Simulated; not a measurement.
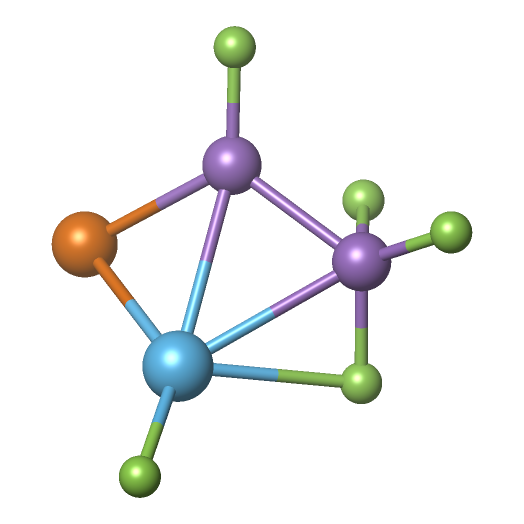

(Drawn from a calculation with the program.)

The picture shows a molecular structure as a ball-and-stick model. Every bond is drawn as one stick, whatever its order. Colours: boron purple, sulfur orange, aluminium blue, hydrogen green.

> Count the atoms of each element.

AlB2H5S, 9 atoms: 1 aluminium, 2 boron, 5 hydrogen and 1 sulfur.

> Which point group does it belong to?

C1.

> How many bonds of each kind are drawn?

4 B–H, 2 Al–H, 2 Al–B, 1 B–S, 1 B–B, 1 Al–S. Sticks follow a distance rule.

The PBE0-D4/def2-TZVP run behind this (9 atoms in its input) took 36 s on 2 threads of Arm Neoverse V1. The host was shared, so the time is rough. The program was a development build.
